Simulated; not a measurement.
# The potential across O/Cu(111)

A slab of O/Cu(111) between vacuum on both sides (PBE, 6 × 6 k-points in the plane). The curve is the electrostatic potential energy of an electron, averaged over planes parallel to the surface; zero is the Fermi level.

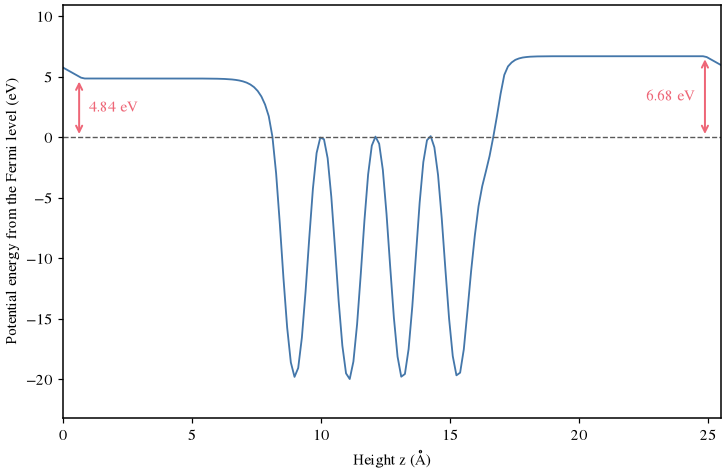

Away from the slab the potential is flat, and its height above the Fermi level is the work function: 6.68 eV on the upper face and 4.84 eV on the lower one. The difference of 1.84 eV is the step that the slab's dipole makes between its two sides. The kink at the cell's edge is the counter-step of the dipole correction. There is one O atom to 11.3 Å² of surface. O sits on the upper face alone, in fcc hollows; whether it would rather sit elsewhere isn't told here. The lower face is bare. Near the atoms the curve depends on how their cores are smoothed; only its flat parts count here. With so few layers the work function can still change by about a tenth of an eV as the slab grows.

Values given without a source come from calculations.

The run (relaxation of atoms and DOS, PBE, Cu8O, 18 atoms, k-mesh 6×6×1, cutoff 420 eV) took 6.8 min on 4 threads of Arm Neoverse V1, shared host.
